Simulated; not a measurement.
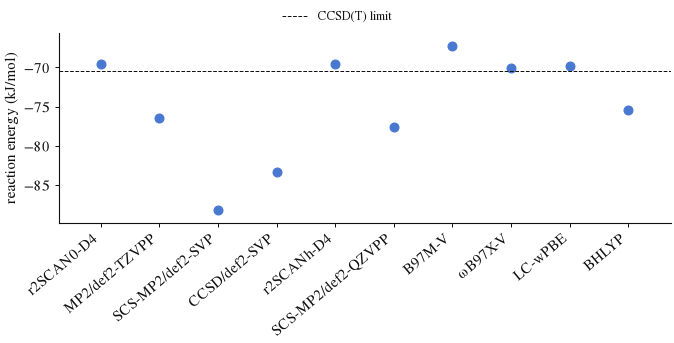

Electronic reaction energy of GaBH₃OCl (O[B](Cl)[GaH2]) + NH₃ (N) → GaNH₄ ([NH2][GaH2]) + BH₂OCl (OBCl) (SMILES in brackets) at several levels (functionals in def2-TZVPP unless a basis is named), isolated molecules at PBE0-D4 triple-zeta geometries, minima by their frequencies, no zero-point or thermal terms. The line is frozen-core CCSD(T) at the basis limit (MP2 extrapolated from triple and quadruple zeta, plus CCSD(T) less MP2 in a smaller set). No dispersion term is added to LC-wPBE and BHLYP. The distance of MP2/def2-TZVPP, SCS-MP2/def2-SVP, CCSD/def2-SVP and SCS-MP2/def2-QZVPP to the limit includes basis error.

Q: What do zero-point energy and temperature add?

A: Zero-point change −0.1 kJ/mol; at 298.15 K and 1 bar the CCSD(T) limit plus thermal terms gives an enthalpy of reaction of −74.2 and a free energy of −73.7 kJ/mol (harmonic PBE0-D4 modes, ideal gas).

Q: Give the values.

A:
```tsv
level	kJ/mol	less CCSD(T) limit
r2SCAN0-D4	−69.5	0.9
MP2/def2-TZVPP	−76.5	−6.1
SCS-MP2/def2-SVP	−88.1	−17.7
CCSD/def2-SVP	−83.3	−12.9
r2SCANh-D4	−69.6	0.8
SCS-MP2/def2-QZVPP	−77.6	−7.2
B97M-V	−67.3	3.1
ωB97X-V	−70.1	0.3
LC-wPBE	−69.8	0.6
BHLYP	−75.5	−5.1
CCSD(T) limit	−70.4	0.0
```

Known limits of this run: no scalar relativity up to krypton; outer-core shells are correlated without core-valence functions, which makes the correlated values less sure.
